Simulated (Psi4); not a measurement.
# Single-point calculation of C2H4Si

The run: single-point calculation of C2H4Si. Method and program: CISD/DZVP, RHF (Psi4 1.11).

The geometry comes from this level: PBE0-D4/def2-TZVP.

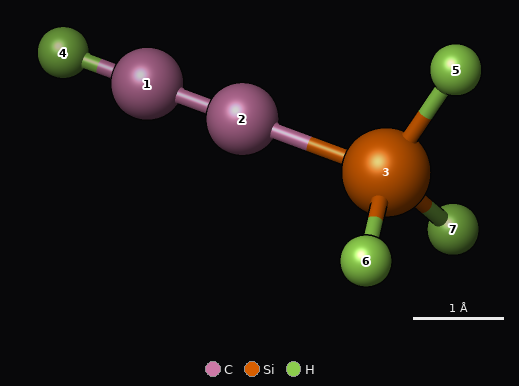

**Figure 1.** The structure as given in the input (ball-and-stick view, seen at a tilt; atoms are numbered from 1 in the order of the input). Bond lengths as drawn: C–C 1.21 Å, C–H 1.07 Å, C–Si 1.82 Å and H–Si 1.48 Å.

**Input file (input.inp)**
```
memory 1600 MB

molecule {
  C     -0.580700    -1.871400     0.172200
  C     -0.218500    -0.726500     0.062400
  Si     0.329800     1.004300    -0.103800
  H     -0.901000    -2.883500     0.269300
  H     -0.094500     1.528300    -1.425000
  H     -0.281700     1.818100     0.974900
  H      1.807900     1.062900     0.004400
  units angstrom
}

set scf_type pk
set freeze_core true
set num_roots 2
set calc_s_squared true
set damping_percentage 20
set maxiter 60

e_tot, wfn = energy("cisd/DZVP", return_wfn=True)
```

Launch command:
```bash
psi4 input.inp input.out -n 1
```

**What the program printed**
```
Psi4 1.11 release

   => Loading Basis Set <=

    Name: DZVP
    Role: ORBITAL
    Keyword: BASIS

         ---------------------------------------------------------
                                   SCF
                              RHF Reference
                        1 Threads,   1525 MiB Core
         ---------------------------------------------------------

  ==> Geometry <==

    Molecular point group: c1
    Full point group: C1

    Geometry (in Angstrom), charge = 0, multiplicity = 1:

       Center              X                  Y                   Z               Mass
    ------------   -----------------  -----------------  -----------------  -----------------
         C           -0.583757463625    -1.843907016579     0.176959752734    12.000000000000
         C           -0.221557463625    -0.699007016579     0.067159752734    12.000000000000
         SI           0.326742536375     1.031792983421    -0.099040247266    27.976926534650
         H           -0.904057463625    -2.856007016579     0.274059752734     1.007825032230
         H           -0.097557463625     1.555792983421    -1.420240247266     1.007825032230
         H           -0.284757463625     1.845592983421     0.979659752734     1.007825032230
         H            1.804842536375     1.090392983421     0.009159752734     1.007825032230

  Running in c1 symmetry.

  Rotational constants: A =      2.84532  B =      0.16144  C =      0.16144 [cm^-1]
  Rotational constants: A =  85300.42220  B =   4839.89335  C =   4839.88315 [MHz]
  Nuclear repulsion =   83.047890735857266

  Charge       = 0
  Multiplicity = 1
  Electrons    = 30
  Nalpha       = 15
  Nbeta        = 15

  ==> Algorithm <==

  SCF Algorithm Type is PK.
  DIIS enabled.
  MOM disabled.
  Fractional occupation disabled.
  Guess Type is SAD.
  Energy threshold   = 1.00e-08
  Density threshold  = 1.00e-08
  Integral threshold = 1.00e-12

  ==> Primary Basis <==

  Basis Set: DZVP
    Blend: DZVP
    Number of shells: 28
    Number of basis functions: 54
    Number of Cartesian functions: 57
    Spherical Harmonics?: true
    Max angular momentum: 2

  ==> Integral Setup <==

  Using in-core PK algorithm.
   Calculation information:
      Number of atoms:                   7
      Number of AO shells:              28
      Number of primitives:             71
      Number of atomic orbitals:        57
      Number of basis functions:        54

      Integral cutoff                 1.00e-12
      Number of threads:                 1

  Performing in-core PK
  Using 2206710 doubles for integral storage.
  We computed 79409 shell quartets total.
  Whereas there are 82621 unique shell quartets.

  ==> DiskJK: Disk-Based J/K Matrices <==

    J tasked:                  Yes
    K tasked:                  Yes
    wK tasked:                  No
    Memory [MiB]:             1144
    Schwarz Cutoff:          1E-12

  Minimum eigenvalue in the overlap matrix is 3.2094563024E-03.
  Reciprocal condition number of the overlap matrix is 7.4635834749E-04.
    Using symmetric orthogonalization.

  ==> Pre-Iterations <==

  SCF Guess: Superposition of Atomic Densities via on-the-fly atomic UHF (no occupation information).

   -------------------------
    Irrep   Nso     Nmo
   -------------------------
     A         54      54
   -------------------------
    Total      54      54
   -------------------------

  ==> Iterations <==

                        Total Energy        Delta E     RMS |[F,P]|

   @RHF iter SAD:  -365.82160254138302   -3.65822e+02   0.00000e+00
   @RHF iter   1:  -366.80432610513498   -9.82724e-01   5.23834e-03 DIIS/ADIIS
   @RHF iter   2:  -366.86114793908763   -5.68218e-02   2.32795e-03 DIIS/ADIIS/DAMP=20%
   @RHF iter   3:  -366.79849426032428    6.26537e-02   6.56409e-04 DIIS/ADIIS/DAMP=20%
   @RHF iter   4:  -366.87122925148708   -7.27350e-02   4.38909e-04 DIIS/ADIIS/DAMP=20%
   @RHF iter   5:  -366.86831031760687    2.91893e-03   8.32872e-05 DIIS/DAMP=20%
   @RHF iter   6:  -366.87069082888820   -2.38051e-03   3.25287e-05 DIIS/DAMP=20%
   @RHF iter   7:  -366.87199145857522   -1.30063e-03   1.37025e-05 DIIS/DAMP=20%
   @RHF iter   8:  -366.87201579542040   -2.43368e-05   4.28512e-06 DIIS/DAMP=20%
   @RHF iter   9:  -366.87222488519581   -2.09090e-04   1.86682e-06 DIIS/DAMP=20%
   @RHF iter  10:  -366.87227490074304   -5.00155e-05   5.20769e-07 DIIS/DAMP=20%
   @RHF iter  11:  -366.87229955300143   -2.46523e-05   1.67194e-07 DIIS/DAMP=20%
   @RHF iter  12:  -366.87230883767785   -9.28468e-06   7.89621e-08 DIIS/DAMP=20%
   @RHF iter  13:  -366.87231075802623   -1.92035e-06   5.10367e-08 DIIS/DAMP=20%
   @RHF iter  14:  -366.87231093887232   -1.80846e-07   2.16514e-08 DIIS/DAMP=20%
   @RHF iter  15:  -366.87231144405473   -5.05182e-07   1.21196e-08 DIIS/DAMP=20%
   @RHF iter  16:  -366.87231156295292   -1.18898e-07   7.55674e-09 DIIS/DAMP=20%
   @RHF iter  17:  -366.87231162401952   -6.10666e-08   5.69894e-09 DIIS/DAMP=20%
   @RHF iter  18:  -366.87231157440175    4.96178e-08   3.21735e-09 DIIS/DAMP=20%
   @RHF iter  19:  -366.87231167830004   -1.03898e-07   2.63448e-09 DIIS/DAMP=20%
   @RHF iter  20:  -366.87231169009146   -1.17914e-08   1.73755e-09 DIIS/DAMP=20%
   @RHF iter  21:  -366.87231170711016   -1.70187e-08   1.06843e-09 DIIS/DAMP=20%
   @RHF iter  22:  -366.87231170669975    4.10409e-10   5.45867e-10 DIIS/DAMP=20%
  Energy and wave function converged.

  ==> Post-Iterations <==

    Orbital Energies [Eh]
    ---------------------

    Doubly Occupied:

       1A    -68.809886     2A    -11.254034     3A    -11.229234
       4A     -6.148501     5A     -4.264919     6A     -4.263728
       7A     -4.263727     8A     -1.030926     9A     -0.785621
      10A     -0.717190    11A     -0.560376    12A     -0.501820
      13A     -0.501798    14A     -0.405155    15A     -0.405152

    Virtual:

      16A      0.130666    17A      0.134382    18A      0.134388
      19A      0.180337    20A      0.180344    21A      0.230977
      22A      0.278579    23A      0.303758    24A      0.359905
      25A      0.359927    26A      0.377360    27A      0.431903
      28A      0.484737    29A      0.484743    30A      0.656875
      31A      0.656880    32A      0.710264    33A      0.816699
      34A      0.816707    35A      0.855842    36A      0.857899
      37A      0.857903    38A      0.988093    39A      1.110550
      40A      1.206975    41A      1.328530    42A      1.333356
      43A      1.333374    44A      1.435119    45A      1.435181
      46A      1.558117    47A      1.558120    48A      1.674174
      49A      1.796314    50A      1.796315    51A      2.316040
      52A      2.316040    53A      2.614723    54A      3.224211

    Final Occupation by Irrep:
              A
    DOCC [    15 ]
    NA   [    15 ]
    NB   [    15 ]

  @RHF Final Energy:  -366.87231170669975

   => Energetics <=

    Nuclear Repulsion Energy =             83.0478907358572656
    One-Electron Energy =                -669.5562677649135139
    Two-Electron Energy =                 219.6360653223564441
    Total Energy =                       -366.8723117066997474

Computation Completed

Properties will be evaluated at   0.000000,   0.000000,   0.000000 [a0]

Properties computed using the SCF density matrix

 Multipole Moments:

 ------------------------------------------------------------------------------------
     Multipole            Electronic (a.u.)      Nuclear  (a.u.)        Total (a.u.)
 ------------------------------------------------------------------------------------

 L = 1.  Multiply by 2.5417464519 to convert [e a0] to [Debye]
 Dipole X            :         -0.5460961            0.4931733           -0.0529228
 Dipole Y            :         -1.7238690            1.5559807           -0.1678884
 Dipole Z            :          0.1658694           -0.1496803            0.0161891
 Magnitude           :                                                    0.1767750

 ------------------------------------------------------------------------------------

	total time  =          2 seconds =       0.03 minutes
 MINTS: Wrapper to libmints.

   Calculation information:
      Number of threads:                 1
      Number of atoms:                   7
      Number of AO shells:              28
      Number of SO shells:              28
      Number of primitives:             71
      Number of atomic orbitals:        57
      Number of basis functions:        54

      Number of irreps:                  1
      Integral cutoff                 1.00e-12
      Number of functions per irrep: [  54 ]

 OEINTS: Overlap, kinetic, potential, dipole, and quadrupole integrals
         stored in file 35.

      Computing two-electron integrals...done
      Computed 1061223 non-zero two-electron integrals.
        Stored in file 33.

        ==> Transform all two-electron integrals <==

	Presorting SO-basis two-electron integrals.
	Sorting File: SO Ints (nn|nn) nbuckets = 1
	Constructing frozen core operators
	Starting first half-transformation.
	Sorting half-transformed integrals.
	First half integral transformation complete.
	Starting second half-transformation.
	Two-electron integral transformation complete.

	total time  =          1 seconds =       0.02 minutes

        **********************************************************
        *                                                        *
        *                   CCSD Integral Sort                   *
        *                                                        *
        **********************************************************

        CC integral sort will use                     27.85 mb

        Number of (ab|cd) temporary files:                2
        Number of (ab|ci) temporary files:                3
        Starting temporary file number:                 270

        Initial sort........done.

        Sort (IJ|KL)........done.
        Sort (IJ|KA) 1/2....done.
        Sort (IJ|KA) 2/2....done.
        Sort (IA|JB)........done.
        Sort (IJ|AB)........done.
        Sort (IA|BC) 1/3....done.
        Sort (IA|BC) 2/3....done.
        Sort (IA|BC) 3/3....done.
        Sort (AB|CD) 1/2....done.
        Sort (AB|CD) 2/2....done.

	total time  =          0 seconds =       0.00 minutes

        *******************************************************
        *                                                     *
        *                        CISD                         *
        *      Singles Doubles Configuration Interaction      *
        *                                                     *
        *                                                     *
        *******************************************************

  ==> Input parameters <==

        Freeze core orbitals?                 yes
        Use frozen natural orbitals?           no
        r_convergence:                  1.000e-07
        e_convergence:                  1.000e-06
        Number of DIIS vectors:                 8
        Number of frozen core orbitals:         7
        Number of active occupied orbitals:     8
        Number of active virtual orbitals:     39
        Number of frozen virtual orbitals:      0

  ==> Memory <==

        available memory =                           1525.88 mb
        minimum memory requirements for QCISD =         2.26 mb
        (T) algorithm:                                  1.66 mb (low-memory)
        memory requirements for QCISD(T) =              1.66 mb

  ==> Define tiling <==

        v(ab,cd) diagrams will be evaluated in   1 blocks.
        v(ab,ci) diagrams will be evaluated in   1 blocks over ov2.
        v(ab,ci) diagrams will be evaluated in   1 blocks over ov.

  Allocate cpu memory (     6.90 mb).....done.
  Initialize cpu memory..................done.

  Begin CISD iterations

   Iter  DIIS          Energy       d(Energy)          |d(T)|     time
      0   0 1   -0.3185938105   -0.5865982929    0.3273920573        0
      1   1 1   -0.2975513293    0.0210424811    0.0590809411        0
      2   2 1   -0.3095927726   -0.0120414432    0.0160189175        0
      3   3 1   -0.3102751402   -0.0006823676    0.0062592239        0
      4   4 1   -0.3104432634   -0.0001681232    0.0017507676        0
      5   5 1   -0.3104544648   -0.0000112014    0.0005155557        0
      6   6 1   -0.3104555563   -0.0000010915    0.0001131424        0
      7   7 1   -0.3104556052   -0.0000000490    0.0000286438        0
      8   8 1   -0.3104556081   -0.0000000028    0.0000074570        0
      9   8 2   -0.3104556082   -0.0000000002    0.0000018898        0
     10   8 3   -0.3104556082   -0.0000000000    0.0000004384        1
     11   8 4   -0.3104556082   -0.0000000000    0.0000001120        0
     12   8 5   -0.3104556082   -0.0000000000    0.0000000309        0

  CISD iterations converged!

  CISD variational energy:      -0.310455608246
  CISD transition energy:       -0.310455607377

        OS SCS-MP2 correlation energy:          -0.293607478608
        SS SCS-MP2 correlation energy:          -0.024640303879
        SCS-MP2 correlation energy:             -0.318247782487
      * SCS-MP2 total energy:                 -367.190559489186

        OS MP2 correlation energy:              -0.244672898840
        SS MP2 correlation energy:              -0.073920911637
        MP2 correlation energy:                 -0.318593810477
      * MP2 total energy:                     -367.190905517177

        OS CISD correlation energy:             -0.250865816699
        SS CISD correlation energy:             -0.059589790678
        CISD correlation energy:                -0.310455608246
      * CISD total energy:                    -367.182767314945

  Total time for CISD iterations:       0.30 s (user)
                                        0.22 s (system)
                                           1 s (total)

  Time per iteration:                   0.02 s (user)
                                        0.02 s (system)
                                        0.08 s (total)

	total time  =          1 seconds =       0.02 minutes

    Psi4 run time: 0:00:04.13
```

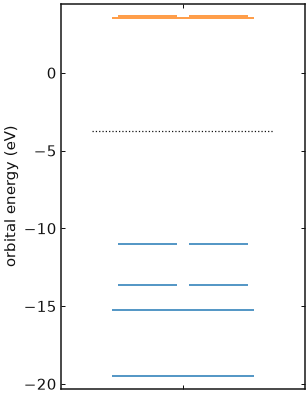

**Figure 2.** Orbital energies near the frontier (SCF reference); the dotted line parts filled from empty levels, and levels within 0.02 eV of each other stand side by side. Highest filled −11.02 eV, lowest empty 3.56 eV, 14.58 eV apart.

**Key numbers**

- outcome: converged
- total energy: −367.182767 hartree
- SCF energy: −366.872312 hartree
- MP2 energy: −367.190906 hartree
- correlation energy: −0.310456 hartree
- basis functions: 54
- HOMO of the SCF reference: −11.02 eV
- LUMO of the SCF reference: 3.56 eV
- hardware: 1 thread of Intel Xeon @ 2.50GHz (Skylake/Cascade Lake), 192 GiB of memory available, shared host
- wall time: 5.7 s
- peak memory: 0.24 GiB

Settings chosen away from the usual ones: damping_percentage set to 20.
